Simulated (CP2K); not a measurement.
# Acetamide: bond lengths and angles

Acetamide (C₂H₅NO), its geometry optimised with PBE in CP2K. Hydrogen atoms carry no label.

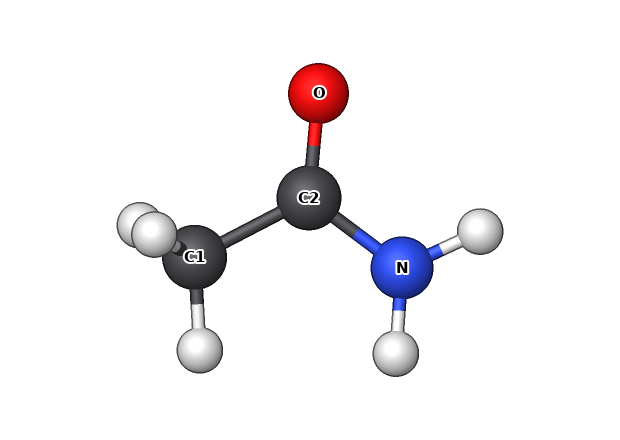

All atoms other than hydrogen lie in one plane, to within 0.01 Å. Among the bonds without hydrogen the shortest is a C–O bond with 1.233 Å, the longest a C–C bond with 1.519 Å.

| bond | length (Å) |
| --- | --- |
| C1–C2 | 1.519 |
| C2–N | 1.372 |
| C2–O | 1.233 |

| angle | degrees |
| --- | --- |
| C1–C2–N | 115.7 |
| C1–C2–O | 122.7 |
| N–C2–O | 121.7 |

Measured cost: 4.2 min on 2 threads of Arm Neoverse N1, shared host (CP2K, relaxation, PBE, C2H5NO, 9 atoms, basis TZV2P-MOLOPT).
